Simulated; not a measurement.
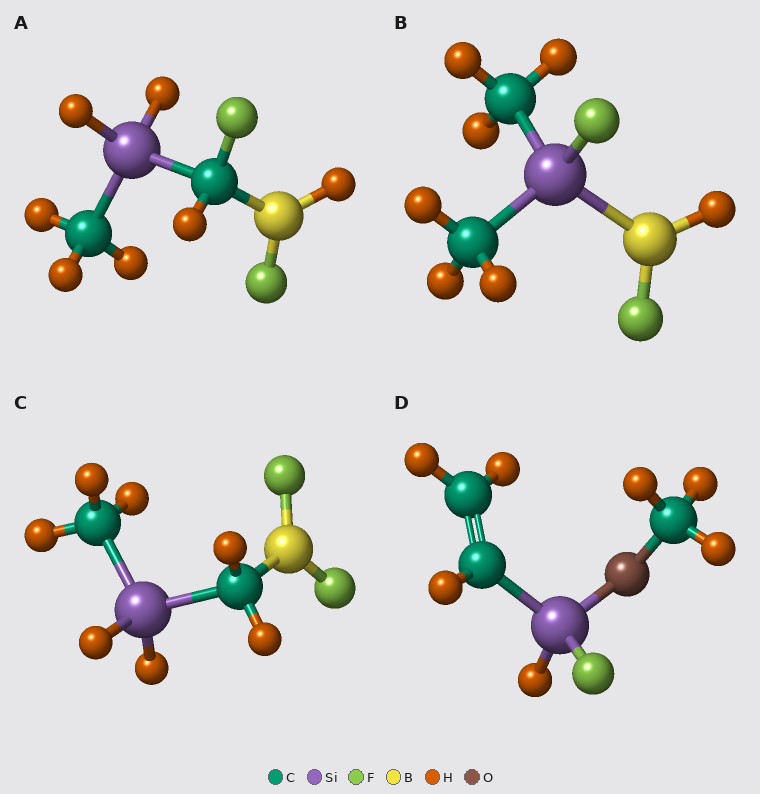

Figure made from data computed with an electronic-structure code.

**Match each picture to its SMILES.**
(1) C[SiH2][C@H](F)BF
(2) C[Si](C)(F)BF
(3) C[SiH2]CB(F)F
(4) C=C[Si@H](F)OC

A is (1), B is (2), C is (3), D is (4).

Time and hardware: 4 timed runs behind this needed 18 to 30 s of wall time each, on 2 threads of AMD EPYC 7R13, plus one NVIDIA H100 GPU for one of the runs. Shared hosts and GPUs; development build.
